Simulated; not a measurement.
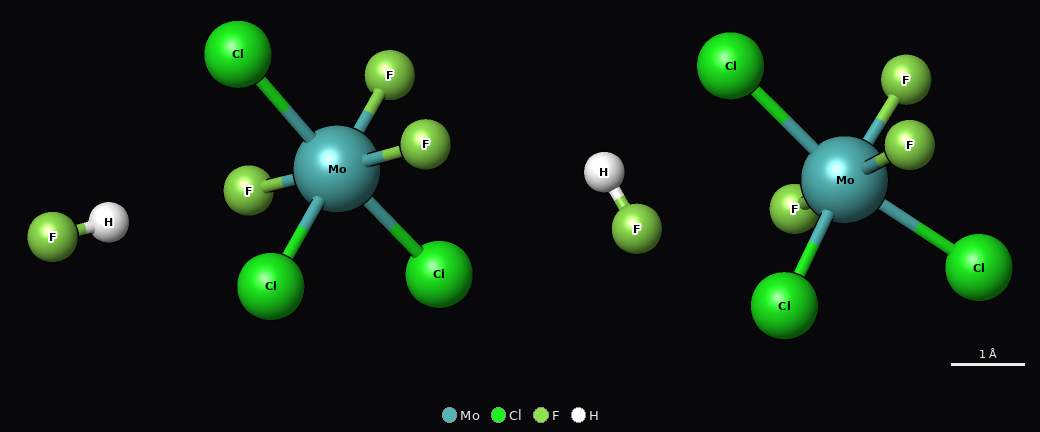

Two geometries of MoHCl3F4, drawn at one scale. One is the start of a relaxation, the other its converged end. The picture is a ball-and-stick view, seen face on.

Computed with an electronic-structure code, RHF/def2-SVP. (no spin polarisation; force threshold 0.03 eV/Å; at most 50 steps)

Q: Which of the two is the end point?

A: The left one is the relaxed one. The run was meant to prepare an end point of a later path (reaction) calculation, from a guessed geometry; whether the relaxed structure still is that end point isn't judged here. The largest move after the best rigid fit is that of the H atom, 1.09 Å. By element the largest moves are H 1.09 Å, F 1.00 Å, Cl 0.63 Å, Mo 0.30 Å. Some distances before and after: F–Mo 3.001 → 4.212 Å, F–Mo 1.787 → 1.827 Å, Cl–Mo 2.308 → 2.269 Å, F–Mo 1.808 → 1.794 Å. Bond angles that change, for instance: Cl–Mo–F 96.9° → 89.3°, F–Mo–Cl 97.3° → 90.7°, Cl–Mo–Cl 168.6° → 174.8°. The energy falls by 44.9 kJ/mol in 23 accepted moves (28 points after the start). Largest force component: 0.76 eV/Å at the start, 0.013 eV/Å at the end. The line search rejected the trial steps at points 8, 10, 19, 23, 27 of the run, counted from 0. The forces were under the threshold at step 25 (counted from 0), but the run went on from there.

Limits of the set-up: the start holds two separate molecules, 2.5 Å apart at their closest, whose relative position is a soft coordinate and is computed without a dispersion correction; Hartree-Fock leaves out electron correlation.

Timing: the run behind this (9 atoms in its input) took 87 s on 4 threads of Intel Xeon Platinum 8259CL (Skylake/Cascade Lake), with a peak memory of 0.54 GiB. Command: `dft run input.yaml --threads 4 --pin off --max-ram 5120MiB --backend cpu --events-out ev --progress --plain --runs-dir out`. The host was shared, so the time is rough. The program was a development build.
